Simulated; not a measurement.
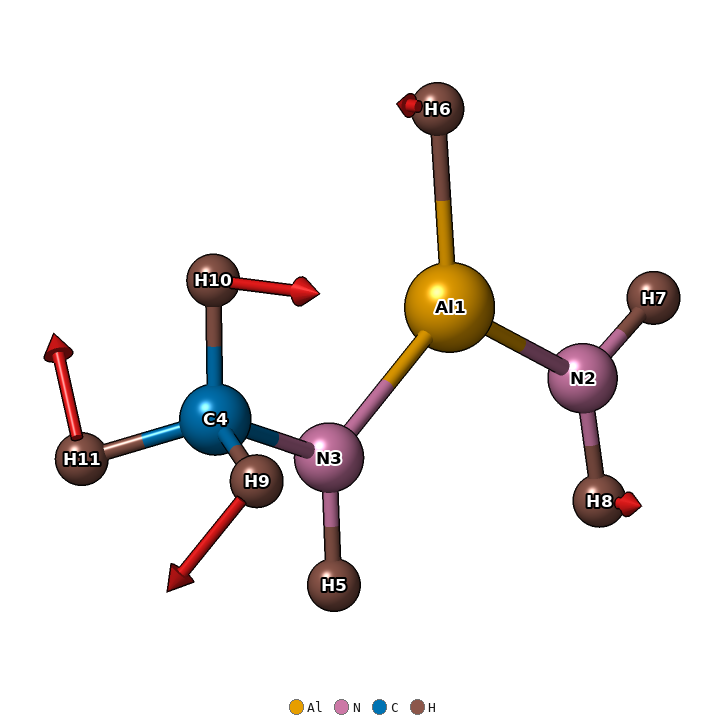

The arrows show one normal mode. Harmonic vibrations computed with RKS PBE0-D4/def2-TZVP at a stationary point of the same level.

### Describe the motion.

A torsion or out-of-plane motion in which bond lengths and bond angles hardly change.

### Estimate its harmonic wavenumber.

172 cm⁻¹; it is mode 3 of 27 counted from the lowest.

Run time: the PBE0-D4/def2-TZVP vibrational analysis behind this (11 atoms in its input) took 91 s of wall time on 4 threads of Arm Neoverse V1. The host was shared with other jobs. The program was a development build.
